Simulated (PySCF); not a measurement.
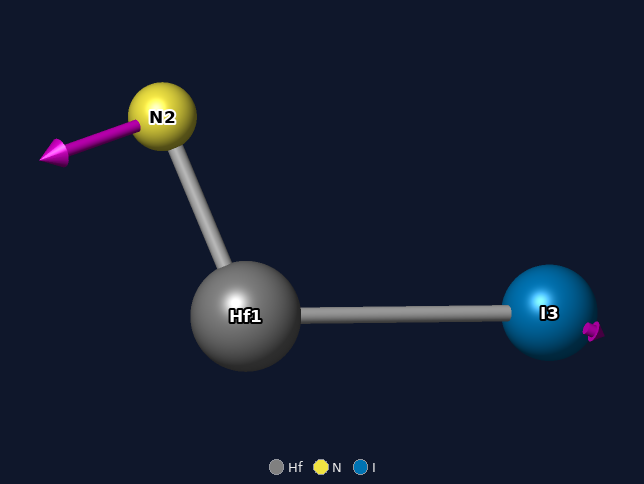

The arrows show one normal mode. Charge 0, singlet. Harmonic vibrations computed with RKS-based PBE0, Hf def2-TZVP with ECP60, N def2-TZVP, I def2-TZVP with ECP28; scalar-relativistic core potentials; density fitting (PySCF 2.14.0) at a stationary point of the same level.

### Estimate its harmonic wavenumber.

140 cm⁻¹, symmetry a' in Cs, infrared intensity 11 km/mol; it is mode 1 of 3 counted from the lowest.

The search tried a few shapes and spins; others may lie lower.

Run time: the PySCF run behind this (3 atoms in its input) needed 28 s of wall time on 4 threads (processor not recorded).
